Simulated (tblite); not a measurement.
# Geometry relaxation of C4H10FNSi3

The run: geometry relaxation of C4H10FNSi3. Method and program: GFN2-xTB geometry optimisation, gas phase (tblite 0.8.0).

It belongs to a series of runs on one base structure; here: H on C replaced by CH2SiH3.

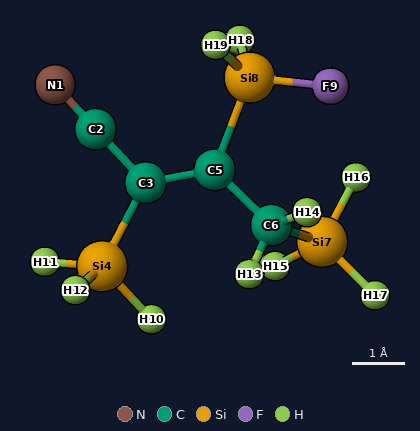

The input geometry (ball-and-stick view, seen at a tilt; atoms are numbered from 1 in the order of the input). Bond lengths as drawn: C–C 1.37 to 1.54 Å, C–H 1.09 Å, C–N 1.17 Å, C–Si 1.84 to 1.93 Å, F–Si 1.61 Å and H–Si 1.47 to 1.49 Å.

**Input file**
```
{"job": {"kind": "relax", "xc": "GFN2-xTB", "basis": "xTB"}, "charge": 0, "multiplicity": 1}
N      2.966400     2.068300     0.908400
C      2.239700     1.259800     0.486600
C      1.335200     0.279300    -0.006500
Si     2.259300    -1.272700    -0.355000
C     -0.002100     0.528700    -0.178500
C     -1.027600    -0.463300    -0.758500
Si    -2.102800    -1.372200     0.491300
Si    -0.769000     2.256600     0.208800
F     -2.300500     2.165900    -0.268200
H      1.330800    -2.443600    -0.338300
H      3.291400    -1.521900     0.688100
H      2.896700    -1.208000    -1.681400
H     -0.523000    -1.222200    -1.351100
H     -1.675100     0.047700    -1.474500
H     -1.240500    -2.177300     1.391800
H     -2.864200    -0.410200     1.344100
H     -3.046700    -2.274300    -0.207900
H     -0.712200     2.476000     1.666700
H     -0.065800     3.292600    -0.573300
```

The first line tells a small driver script what to run in tblite; the rest is the geometry in Å.

Machine: 1 CPU thread, shared host.

Launch command:
```bash
OMP_NUM_THREADS=1 python <driver script> task.json out
```

**What the program printed**
```
step      E/eV     max force
  0    -721.10108    2.051
  1    -721.18088    5.097
  2    -721.26806    1.640
  3    -721.31224    0.598
  4    -721.33883    0.705
  5    -721.36455    0.725
  6    -721.37579    0.353
  7    -721.37998    0.169
  8    -721.38443    0.217
  9    -721.38928    0.267
 10    -721.39355    0.205
 11    -721.39659    0.138
 12    -721.39888    0.126
 13    -721.40084    0.155
 14    -721.40262    0.129
 15    -721.40413    0.090
 16    -721.40544    0.114
 17    -721.40674    0.131
 18    -721.40815    0.120
 19    -721.40950    0.093
 20    -721.41060    0.072
 21    -721.41145    0.093
 22    -721.41217    0.080
 23    -721.41290    0.073
 24    -721.41367    0.061
 25    -721.41445    0.083
 26    -721.41525    0.075
 27    -721.41610    0.083
 28    -721.41702    0.078
 29    -721.41812    0.087
 30    -721.41935    0.095
 31    -721.42041    0.076
 32    -721.42111    0.054
 33    -721.42156    0.059
 34    -721.42197    0.055
 35    -721.42243    0.057
 36    -721.42285    0.050
 37    -721.42317    0.047
 38    -721.42342    0.045
 39    -721.42372    0.039
 40    -721.42407    0.053
 41    -721.42440    0.043
 42    -721.42463    0.041
 43    -721.42485    0.044
 44    -721.42517    0.054
 45    -721.42565    0.081
 46    -721.42620    0.081
 47    -721.42662    0.048
 48    -721.42689    0.034
 49    -721.42711    0.040
 50    -721.42740    0.056
 51    -721.42771    0.060
 52    -721.42801    0.040
 53    -721.42832    0.048
 54    -721.42868    0.058
 55    -721.42909    0.058
 56    -721.42948    0.050
 57    -721.42979    0.033
 58    -721.43007    0.041
 59    -721.43037    0.045
 60    -721.43069    0.050
 61    -721.43107    0.052
 62    -721.43156    0.076
 63    -721.43214    0.076
 64    -721.43267    0.163
 65    -721.43305    0.038
 66    -721.43331    0.035
 67    -721.43361    0.057
 68    -721.43417    0.108
 69    -721.43487    0.133
 70    -721.43548    0.103
 71    -721.43588    0.055
 72    -721.43622    0.057
 73    -721.43660    0.083
 74    -721.43701    0.092
 75    -721.43741    0.083
 76    -721.43779    0.089
 77    -721.43830    0.071
 78    -721.43883    0.095
 79    -721.43925    0.082
 80    -721.43949    0.038
 81    -721.43966    0.030
 82    -721.43990    0.059
 83    -721.44026    0.090
 84    -721.44073    0.095
 85    -721.44120    0.072
 86    -721.44160    0.047
 87    -721.44191    0.057
 88    -721.44213    0.061
 89    -721.44235    0.057
 90    -721.44254    0.045
 91    -721.44288    0.073
 92    -721.44316    0.099
 93    -721.44359    0.095
 94    -721.44386    0.054
 95    -721.44401    0.032
 96    -721.44414    0.042
 97    -721.44433    0.087
 98    -721.44465    0.116
 99    -721.44513    0.099
100    -721.44553    0.049
101    -721.44573    0.034
102    -721.44587    0.043
103    -721.44603    0.049
104    -721.44623    0.046
105    -721.44647    0.058
106    -721.44669    0.057
107    -721.44687    0.066
108    -721.44702    0.021
109    -721.44710    0.022
110    -721.44715    0.031
111    -721.44721    0.021
112    -721.44729    0.023
113    -721.44737    0.021
114    -721.44741    0.017
115    -721.44745    0.010
```

**Trajectory as extended XYZ (Å, eV, eV/Å), 6 of the 116 frames kept, from step=0 to step=115**
```
19
Properties=species:S:1:pos:R:3:forces:R:3 step=0 energy=-721.10108
N     2.9664    2.0683    0.9084   -1.1650  -1.4930  -0.7880
C     2.2397    1.2598    0.4866    0.1630   1.2480   0.5850
C     1.3352    0.2793   -0.0065   -1.1200   1.2100   0.1950
Si    2.2593   -1.2727   -0.3550    0.5930  -1.8120  -0.1010
C    -0.0021    0.5287   -0.1785   -0.3640  -0.0460  -0.3070
C    -1.0276   -0.4633   -0.7585    1.3960   0.6860  -0.1780
Si   -2.1028   -1.3722    0.4913   -0.5200  -0.1640   1.0220
Si   -0.7690    2.2566    0.2088    1.0870  -0.3010   0.3010
F    -2.3005    2.1659   -0.2682   -0.0340   0.1190   0.0130
H     1.3308   -2.4436   -0.3383    0.2630   0.3680   0.0030
H     3.2914   -1.5219    0.6881   -0.3050   0.1700  -0.2990
H     2.8967   -1.2080   -1.6814   -0.0550   0.0700   0.1150
H    -0.5230   -1.2222   -1.3511    0.2920  -0.1560  -0.0170
H    -1.6751    0.0477   -1.4745    0.0250   0.2390   0.2370
H    -1.2405   -2.1773    1.3918   -0.1280   0.1660  -0.2320
H    -2.8642   -0.4102    1.3441    0.2540  -0.2870  -0.3440
H    -3.0467   -2.2743   -0.2079    0.2280   0.2290   0.0500
H    -0.7122    2.4760    1.6667   -0.2180   0.0030  -0.4070
H    -0.0658    3.2926   -0.5733   -0.3900  -0.2470   0.1500
19
Properties=species:S:1:pos:R:3:forces:R:3 step=23 energy=-721.41290
N     2.8212    2.0580    0.9049   -0.0160  -0.0100   0.0290
C     2.1013    1.2502    0.5146   -0.0180  -0.0030   0.0030
C     1.2716    0.2442   -0.0011    0.0110  -0.0180  -0.0030
Si    2.2234   -1.3589   -0.3635    0.0130  -0.0010   0.0060
C    -0.0344    0.5244   -0.2140    0.0120  -0.0360  -0.0380
C    -0.9691   -0.4627   -0.8012   -0.0110   0.0040   0.0170
Si   -2.0414   -1.3406    0.5257    0.0090   0.0100   0.0050
Si   -0.7112    2.2370    0.2351    0.0180  -0.0500  -0.0180
F    -2.2638    2.2265   -0.2144   -0.0200  -0.0090  -0.0110
H     1.3502   -2.5352   -0.3330   -0.0230   0.0410   0.0240
H     3.2489   -1.4932    0.6697    0.0030  -0.0010  -0.0030
H     2.8389   -1.2314   -1.6876   -0.0170   0.0000  -0.0090
H    -0.4321   -1.2237   -1.3716   -0.0290   0.0660  -0.0110
H    -1.6623    0.0488   -1.4712    0.0360  -0.0270  -0.0190
H    -1.1734   -2.1281    1.4049    0.0220   0.0070  -0.0180
H    -2.7713   -0.3511    1.3151   -0.0020  -0.0030  -0.0150
H    -2.9538   -2.2124   -0.2185   -0.0070  -0.0070   0.0420
H    -0.7477    2.4751    1.6659    0.0050  -0.0080   0.0520
H    -0.1048    3.2823   -0.5672    0.0140   0.0450  -0.0330
19
Properties=species:S:1:pos:R:3:forces:R:3 step=46 energy=-721.42620
N     2.7391    2.0258    1.0589    0.0200   0.0010   0.0110
C     2.0605    1.2298    0.5808   -0.0460  -0.0200  -0.0220
C     1.2619    0.2397   -0.0096    0.0210   0.0000   0.0190
Si    2.1997   -1.3709   -0.3596    0.0170  -0.0310  -0.0210
C    -0.0357    0.5279   -0.2633    0.0440   0.0240  -0.0020
C    -0.9699   -0.4515   -0.8588    0.0290   0.0030  -0.0010
Si   -1.9806   -1.3180    0.5220   -0.0060  -0.0200  -0.0050
Si   -0.7136    2.2286    0.2131   -0.0040   0.0740   0.0320
F    -2.2718    2.2227   -0.2196    0.0020  -0.0090  -0.0060
H     1.2932   -2.5152   -0.2314    0.0160   0.0020   0.0110
H     3.2835   -1.4878    0.6154   -0.0220   0.0130  -0.0120
H     2.7455   -1.3087   -1.7204   -0.0360   0.0050   0.0150
H    -0.4364   -1.2006   -1.4431    0.0070  -0.0300  -0.0220
H    -1.6755    0.0550   -1.5169   -0.0050   0.0120   0.0020
H    -1.0465   -2.0460    1.3854   -0.0140  -0.0010  -0.0060
H    -2.7007   -0.3135    1.3000   -0.0110  -0.0050   0.0080
H    -2.9083   -2.2353   -0.1424    0.0050  -0.0110   0.0140
H    -0.7289    2.4258    1.6538   -0.0120   0.0080  -0.0150
H    -0.1250    3.3015   -0.5719   -0.0040  -0.0150   0.0020
19
Properties=species:S:1:pos:R:3:forces:R:3 step=69 energy=-721.43487
N     2.7656    1.9559    1.1686   -0.0710  -0.0430  -0.0120
C     2.0612    1.1974    0.6654    0.1060   0.0790   0.0110
C     1.2552    0.2413    0.0370   -0.0100  -0.0410   0.0090
Si    2.1547   -1.3835   -0.3579    0.0110   0.0160   0.0090
C    -0.0303    0.5538   -0.2438   -0.0250   0.0080  -0.0110
C    -0.9511   -0.4244   -0.8648   -0.0250  -0.0180  -0.0090
Si   -1.9421   -1.3380    0.5022    0.0010   0.0240   0.0080
Si   -0.7175    2.2635    0.1985   -0.0170  -0.0510  -0.0300
F    -2.2615    2.2259   -0.2839    0.0040   0.0180   0.0180
H     1.2960   -2.5351   -0.0675    0.0010   0.0170   0.0190
H     3.3570   -1.4367    0.4711   -0.0020  -0.0030  -0.0260
H     2.4964   -1.3730   -1.7843   -0.0020   0.0000  -0.0010
H    -0.4056   -1.1552   -1.4637   -0.0050   0.0010   0.0000
H    -1.6679    0.0826   -1.5109    0.0220   0.0010   0.0010
H    -0.9851   -2.0221    1.3740   -0.0060  -0.0080   0.0230
H    -2.7115   -0.3624    1.2716   -0.0030  -0.0090  -0.0010
H    -2.8252   -2.3048   -0.1503   -0.0010  -0.0020  -0.0230
H    -0.7784    2.5032    1.6286   -0.0030  -0.0060   0.0320
H    -0.1197    3.3207   -0.5973    0.0270   0.0170  -0.0190
19
Properties=species:S:1:pos:R:3:forces:R:3 step=92 energy=-721.44316
N     2.7174    1.9610    1.2635    0.0610   0.0460   0.0260
C     2.0539    1.2012    0.7119   -0.0690  -0.0540  -0.0460
C     1.2639    0.2496    0.0548    0.0040  -0.0160  -0.0030
Si    2.1412   -1.3772   -0.3672   -0.0010  -0.0020  -0.0010
C    -0.0226    0.5573   -0.2319    0.0130  -0.0170   0.0130
C    -0.9357   -0.4253   -0.8566    0.0160   0.0270  -0.0080
Si   -1.9453   -1.3539    0.4864   -0.0040   0.0170  -0.0120
Si   -0.6967    2.2729    0.1970    0.0040  -0.0070   0.0070
F    -2.2331    2.2694   -0.3074   -0.0130   0.0030   0.0060
H     1.3507   -2.5014    0.1414    0.0110  -0.0120   0.0090
H     3.4632   -1.3647    0.2502    0.0200   0.0080  -0.0030
H     2.2511   -1.4700   -1.8279    0.0020   0.0030   0.0100
H    -0.3829   -1.1525   -1.4539   -0.0060  -0.0070   0.0110
H    -1.6460    0.0832   -1.5081   -0.0100   0.0000  -0.0140
H    -1.0176   -2.0101    1.4109   -0.0080   0.0080  -0.0030
H    -2.7810   -0.4011    1.2148    0.0060  -0.0070  -0.0110
H    -2.7613   -2.3456   -0.2165   -0.0090  -0.0030   0.0120
H    -0.7729    2.5081    1.6288   -0.0080   0.0060  -0.0080
H    -0.0562    3.3086   -0.5977   -0.0070   0.0070   0.0160
19
Properties=species:S:1:pos:R:3:forces:R:3 step=115 energy=-721.44745
N     2.7297    1.9469    1.2556   -0.0020   0.0020  -0.0040
C     2.0550    1.1912    0.7107    0.0020  -0.0020   0.0000
C     1.2659    0.2390    0.0531    0.0080   0.0030   0.0030
Si    2.1666   -1.3762   -0.3643    0.0010  -0.0030   0.0060
C    -0.0209    0.5468   -0.2313    0.0060   0.0000   0.0010
C    -0.9345   -0.4269   -0.8679    0.0060  -0.0030   0.0020
Si   -1.9831   -1.3315    0.4609   -0.0020  -0.0010   0.0020
Si   -0.6959    2.2563    0.2236   -0.0020   0.0030  -0.0010
F    -2.2295    2.2680   -0.2897   -0.0050  -0.0040   0.0010
H     1.4861   -2.4969    0.2905   -0.0100   0.0000  -0.0010
H     3.5438   -1.2674    0.1085    0.0010   0.0010  -0.0030
H     2.1423   -1.5556   -1.8198   -0.0020  -0.0020  -0.0070
H    -0.3801   -1.1708   -1.4425    0.0070  -0.0010  -0.0040
H    -1.6228    0.0850   -1.5407    0.0010  -0.0020   0.0020
H    -1.0742   -1.9602    1.4225   -0.0060   0.0010  -0.0030
H    -2.8467   -0.3704    1.1421    0.0010   0.0080   0.0040
H    -2.7788   -2.3446   -0.2351    0.0030   0.0010  -0.0010
H    -0.7834    2.4672    1.6587   -0.0040  -0.0040  -0.0060
H    -0.0492    3.3093   -0.5423   -0.0040   0.0040   0.0070
```

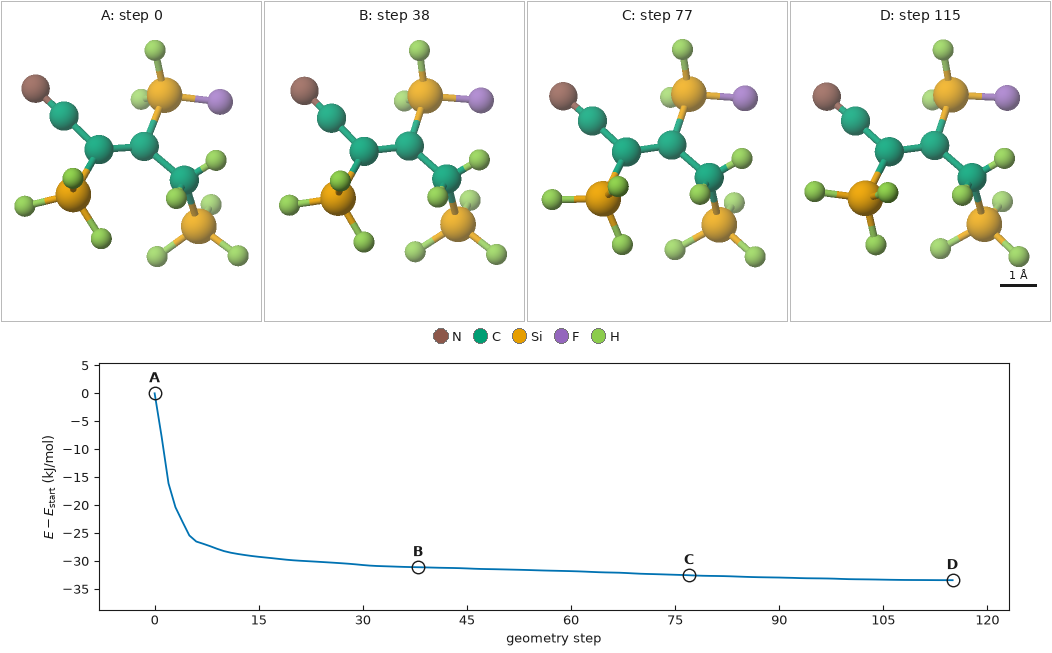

Frames of the relaxation (ball-and-stick view, seen at an oblique angle) above the curves, on which the letters mark them (steps are counted from 0).

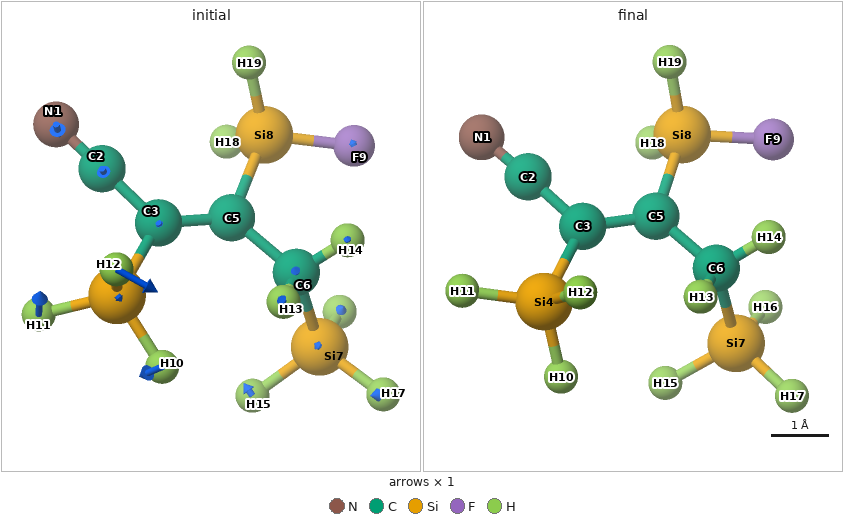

Before (left) and after (right) the relaxation, at one scale (ball-and-stick view, seen at an oblique angle). The blue arrows give the displacements, at true length. The energy falls by 33.4 kJ/mol in 115 geometry steps. The largest force component goes from 1.8 to 0.01 eV/Å. The atom that moves furthest after the best rigid fit is H12 (0.85 Å). Largest moves by element: H 0.85 Å, N 0.43 Å, C 0.29 Å, Si 0.14 Å, F 0.12 Å. Among the contacts that change: C5–C6 1.540 → 1.479 Å, C3–Si4 1.840 → 1.896 Å, C6–Si7 1.883 → 1.919 Å, C5–Si8 1.930 → 1.893 Å. Among the angles that change: C6–C5–Si8 112.8° → 118.5°, C5–C6–Si7 116.2° → 110.5°, C2–C3–Si4 109.1° → 114.5°. (Atoms are counted from 1 in the order of the input.)

**Key numbers**

```csv
quantity,value
outcome,converged
total energy,−721.4474 eV
wall time,2 s
peak memory,0.18 GiB
```

Hardware used: one thread of Arm Neoverse N1. The machine was shared with other jobs.
